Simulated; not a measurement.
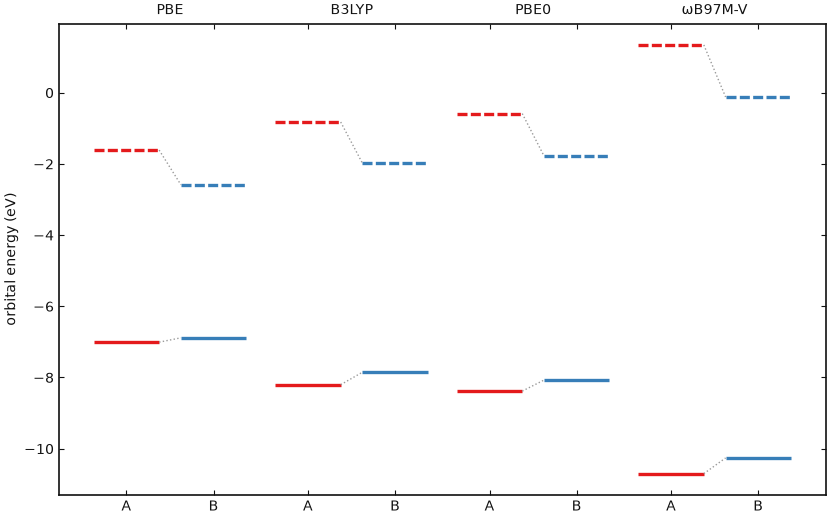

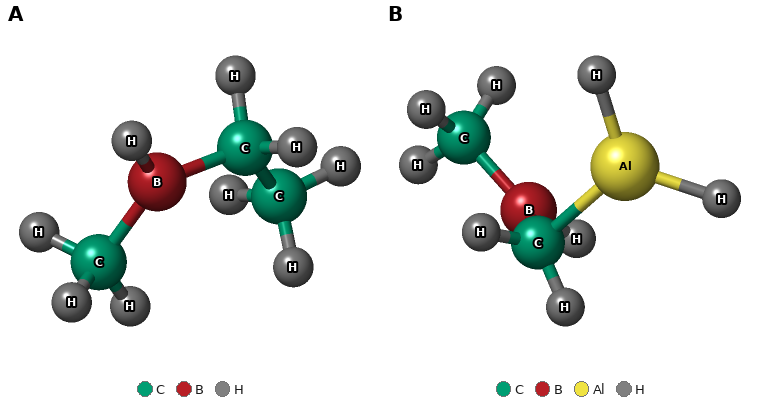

One change: A, C₃H₉B (SMILES CBCC), becomes B, C₂H₈AlB (SMILES CB[CH2][AlH2]). CH₃ on C is replaced by AlH₂. HOMO (solid) and LUMO (dashed) computed in def2-TZVPP at PBE0-D4/def2-TZVP geometries, both minima by their frequencies, gas phase. Empty levels above zero depend strongly on the basis.

> What does the change do to HOMO and LUMO?

PBE: the HOMO rises by 0.12 eV, the LUMO falls by 0.98 eV, and the separation goes from 5.40 to 4.30 eV. B3LYP: the HOMO rises by 0.35 eV, the LUMO falls by 1.16 eV, and the separation goes from 7.38 to 5.87 eV. PBE0: the HOMO rises by 0.31 eV, the LUMO falls by 1.19 eV, and the separation goes from 7.80 to 6.29 eV. ωB97M-V: the HOMO rises by 0.44 eV, the LUMO falls by 1.46 eV, and the separation goes from 12.04 to 10.14 eV.

> Do the functionals agree on the effect?

They agree on the direction for both levels; the HOMO shift lies between 0.12 and 0.44 eV and the LUMO shift between −1.46 and −0.98 eV, while the separations themselves differ by up to 6.6 eV between functionals.

Caveats: one conformer of each flexible molecule.
